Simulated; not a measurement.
# GeH4O2···NH3: what the fields show

```json
{"atom": "Ge", "x (Å)": "-0.1463", "y (Å)": "-0.3272", "z (Å)": "0.1352"}
{"atom": "H", "x (Å)": "-0.2134", "y (Å)": "-0.4451", "z (Å)": "1.6756"}
{"atom": "H", "x (Å)": "1.2569", "y (Å)": "-0.2016", "z (Å)": "-0.5007"}
{"atom": "O", "x (Å)": "-1.2103", "y (Å)": "1.0921", "z (Å)": "-0.2223"}
{"atom": "H", "x (Å)": "-1.2525", "y (Å)": "1.2540", "z (Å)": "-1.1843"}
{"atom": "O", "x (Å)": "-0.8111", "y (Å)": "-1.7850", "z (Å)": "-0.6813"}
{"atom": "H", "x (Å)": "-1.6817", "y (Å)": "-2.0232", "z (Å)": "-0.3101"}
{"atom": "N", "x (Å)": "1.0607", "y (Å)": "2.6373", "z (Å)": "1.2877"}
{"atom": "H", "x (Å)": "1.8258", "y (Å)": "2.2179", "z (Å)": "0.7432"}
{"atom": "H", "x (Å)": "0.1975", "y (Å)": "2.4638", "z (Å)": "0.7504"}
{"atom": "H", "x (Å)": "0.9764", "y (Å)": "2.0659", "z (Å)": "2.1387"}
```

These are results of an electronic-structure code, RKS PBE-D4/def2-SVP, not measurements.

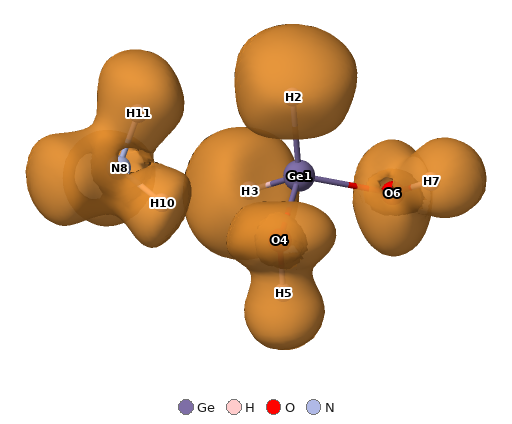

Figure 1. Isosurface of the electron localisation function at 0.75 (orange), seen at a tilt. Core shells and regions of very low density are left out.

> Where are the electrons localised?

At this value the surface marks out two regions around hydrogen nuclei, one joined region spread over several atoms (H, N), in which their bonds and any lone pairs are merged and two joined regions spread over several atoms (H, O), in which their bonds and any lone pairs are merged. Along the contacts the grid gives the following. O4···H10 (2.19 Å): the ELF dips to about 0.10 between them (by its geometry a hydrogen bond between the two molecules, with no shared pair). Ge–O (1.80 Å): the ELF peaks at about 0.85 in the valence shell of O, 0.6 Å from its nucleus, and is about 0.35 at the midpoint.

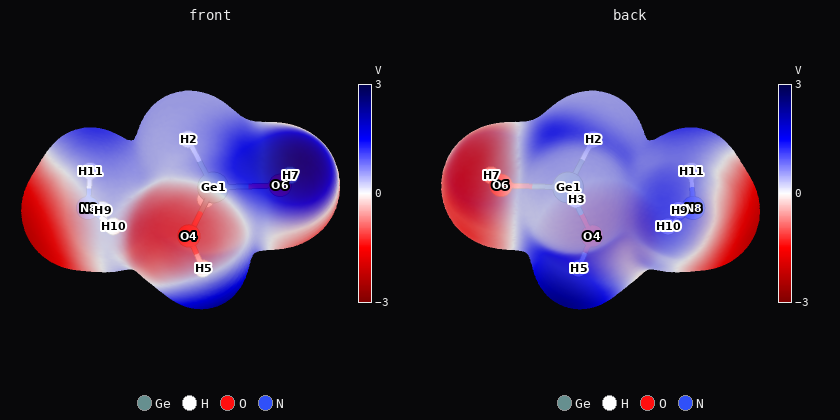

Figure 2. The molecular electrostatic potential painted on the density surface at 0.002 e/bohr³, seen from the front and from behind; red is negative and blue positive.

> Describe the electrostatic potential map.

The most negative region (about −2.1 V) lies over N8, the most positive (about +2.4 V) over H5 and H7. N8 is a likely acceptor of a hydrogen bond.

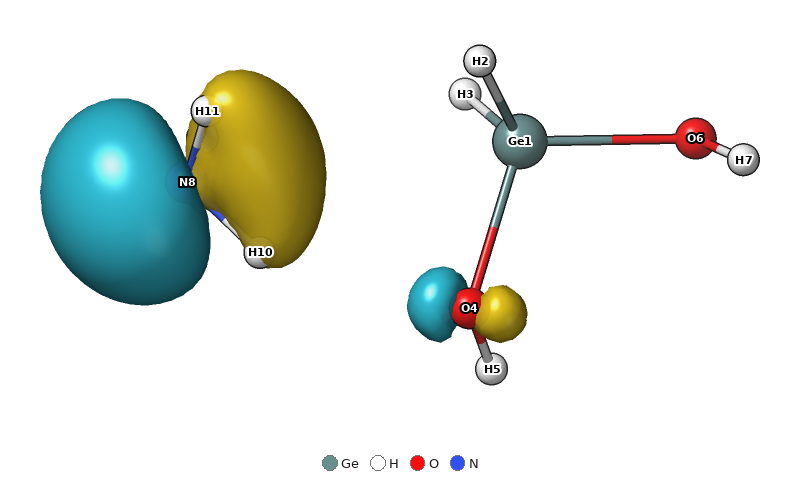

Figure 3. The HOMO at ±0.15 Å⁻³ᐟ² (yellow and cyan are the two phases), seen at a tilt.

> Where does this orbital lie, and at what energy?

By Hirshfeld shares it lies mainly on N8 (about 80 %); largely a lone pair of N8. Its energy is −5.50 eV.

Run time: the PBE-D4/def2-SVP relaxation behind this (11 atoms in its input) took 20 s of wall time on 4 threads of Arm Neoverse V2, with a peak memory of 0.16 GiB. Launch command: `dft run input.yaml --threads 4 --pin off --max-ram 5120MiB --backend cpu --events-out ev --progress --plain --runs-dir out`. The host was shared, and the program was a development build.
